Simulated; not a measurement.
**Single-point calculation of BaCu$_{3}$**

- system: BaCu$_{3}$ (Pm-3m, 4 atoms in the cell)
- method: DFT, PBE, plane waves, PAW

The structure was built on a prototype by a generator; it need not be a known phase.

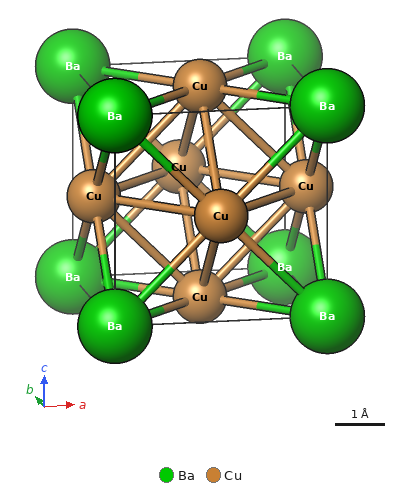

Fig. 1: The structure as given in the input (ball-and-stick view of the cell of the calculation, seen slightly off an axis). An atom can appear more than once, as a periodic image. Near neighbours in the periodic cell (some may lie outside the picture): Ba has 12 Cu at 3.15 Å; Cu has 4 Ba at 3.15 Å and 8 Cu at 3.15 Å.

Input file
```yaml
crystal:
  lattice:
    - [4.449973619, 0.0, 0.0]
    - [0.0, 4.449973619, 0.0]
    - [0.0, 0.0, 4.449973619]
  atoms:
    - { symbol: Ba, position: [0.0, 0.0, 0.0], spin: 2.0 }
    - { symbol: Cu, position: [0.0, 0.5, 0.5] }
    - { symbol: Cu, position: [0.5, 0.5, 0.0] }
    - { symbol: Cu, position: [0.5, 0.0, 0.5] }
basis:
  ecutwfc: 420
  ecutrho_ratio: 4
kpoints:
  mp_grid: { grid: [8, 8, 8] }
hamiltonian:
  xc: pbe
scf:
  occupations: { method: gaussian, width: 0.05 }
  max_iter: 75
output:
  forces: true
  stress: true
```

Hardware: 2 threads of Arm Neoverse V2, 24 GiB of memory available, shared host.

Run as:
```bash
dft run input.yaml --threads 2 --pin off --max-ram 2662MiB --backend cpu --events-out ev --progress --plain --runs-dir out
```

What the program printed
```
Error: inconsistent input (magnetization.spin_polarized): false but per-atom `spin:`, `per_species`, `initial_magnetization`, `magnetic_field`, or `spin_locking` is set
```

What the run reported

| quantity | value |
| --- | --- |
| outcome | refused by the program |
| space group (tolerance 0.01 Å) | Pm-3m (221) |

What went wrong

The input was spoiled on purpose: a moment without spin polarisation (`magnetization` and `crystal.atoms[0].spin`). The program refused the input: “inconsistent input (magnetization.spin_polarized): false but per-atom `spin:`, `per_species`, `initial_magnetization`, `magnetic_field`, or `spin_locking` is set”

The run behind this (4 atoms in its input) lasted 0.02 s of wall time on 2 threads of Arm Neoverse V2. The machine was shared with other jobs. The program was a development build.
